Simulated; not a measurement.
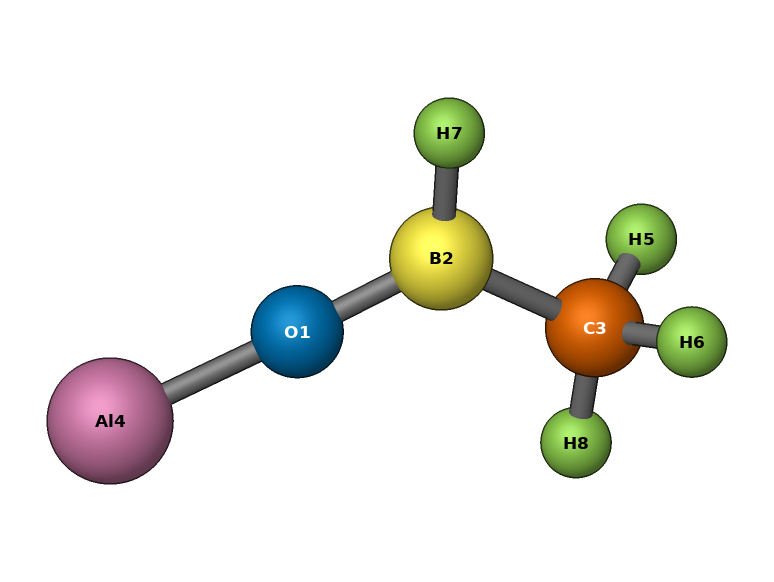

The questions are on Mulliken charges. The geometry was computed by an optimisation with PBE-D4/def2-SVP. No frequency run is at hand to confirm it as a minimum. Properties computed with RKS PBE-D4/def2-SVP.

Which atom carries the highest charge (most positive or least negative)?

Answer. Al4 (0.31 e).

And the lowest?

Answer. O1 (−0.25 e).

List the Mulliken charges.

```
atom  value (e)
  O1      −0.25
  B2      −0.02
  C3      −0.11
 Al4       0.31
  H5       0.05
  H6       0.05
  H7      −0.06
  H8       0.03
```

Mulliken values depend strongly on the basis set and can even reverse the polarity of a bond.

The run behind this (8 atoms in its input) took 55 s (wall time) on 2 threads of Arm Neoverse V2. The host was shared with other jobs. The program was a development build.
